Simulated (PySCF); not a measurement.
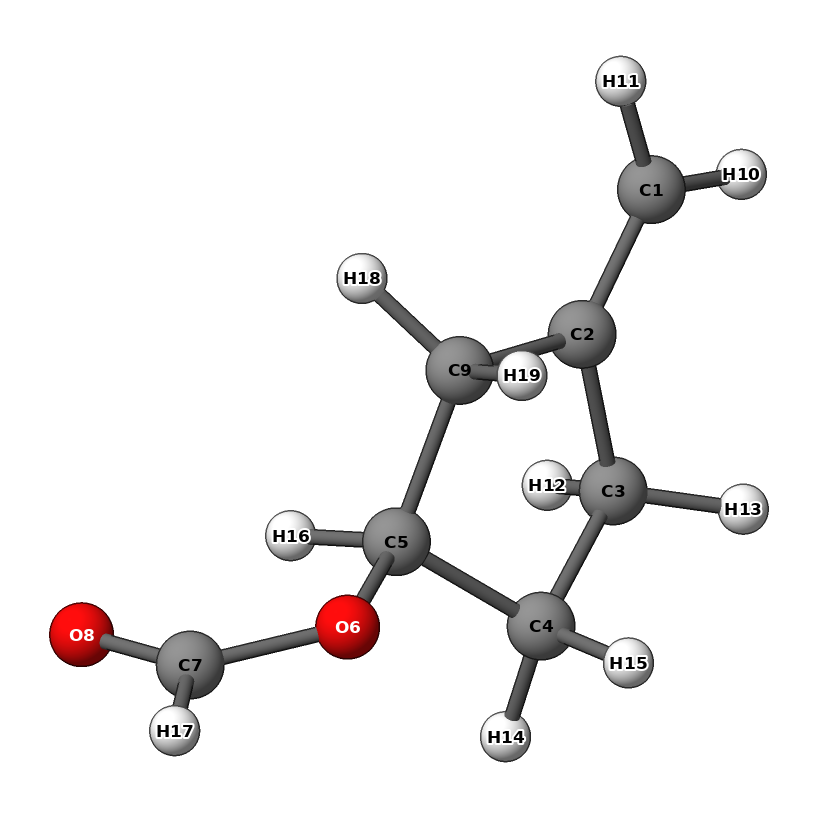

The questions are on IAO charges. The computed structure is the end point of a PBE0-D3(BJ)/def2-SVP optimisation. No frequency run is at hand to confirm it as a minimum. Method: PBE0/pcSseg-1 in acetonitrile (IEF-PCM) (PySCF 2.14.0).

**Which atom carries the highest charge (most positive or least negative)?**

C7 (0.41 e).

**And the lowest?**

O8 (−0.49 e).

List the IAO charges.

```tsv
atom	value (e)
C1	−0.36
C2	0.02
C3	−0.27
C4	−0.26
C5	0.07
O6	−0.34
C7	0.41
O8	−0.49
C9	−0.28
H10	0.15
H11	0.15
H12	0.15
H13	0.15
H14	0.15
H15	0.14
H16	0.15
H17	0.15
H18	0.16
H19	0.16
```

Timing: the PBE0/pcSseg-1 NMR shielding run behind this (19 atoms in its input) needed 95 s on one thread (processor not recorded).
